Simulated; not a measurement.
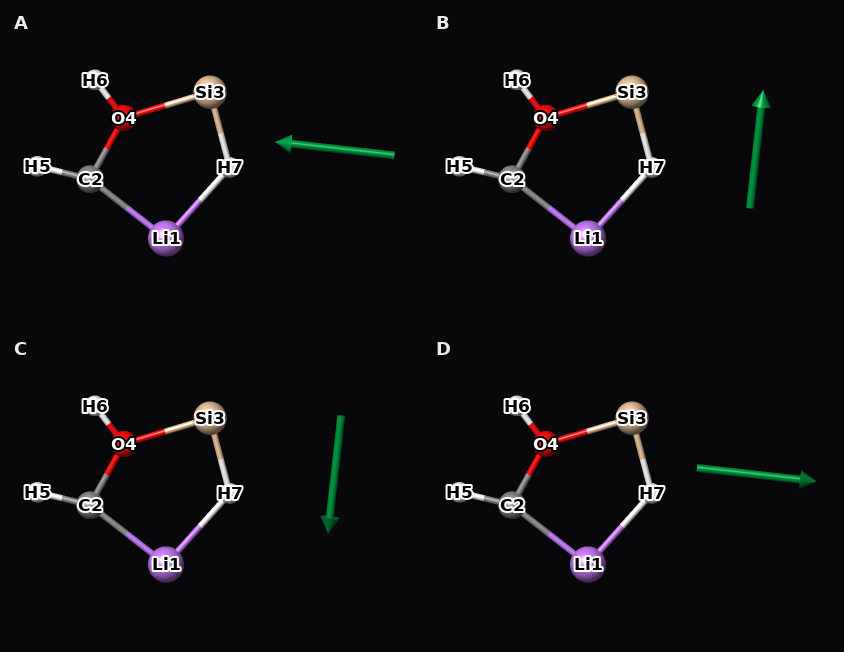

The same molecule four times, each with an arrow. The computed structure is the end point of a PBE0-D4/def2-TZVP optimisation. No frequency run is at hand to confirm it as a minimum. Properties computed with RKS PBE0-D4/def2-TZVP.

**Which arrow points along the dipole moment, from the negative to the positive end?**

C. The dipole moment is 3.21 D; it points from the side of Si3, H6 to the side of Li1 (the outermost atoms at the two ends).

Run time: the PBE0-D4/def2-TZVP run behind this (7 atoms in its input) took 21 s (wall time) on 2 threads of Arm Neoverse V2. The host was shared, and the program was a development build.
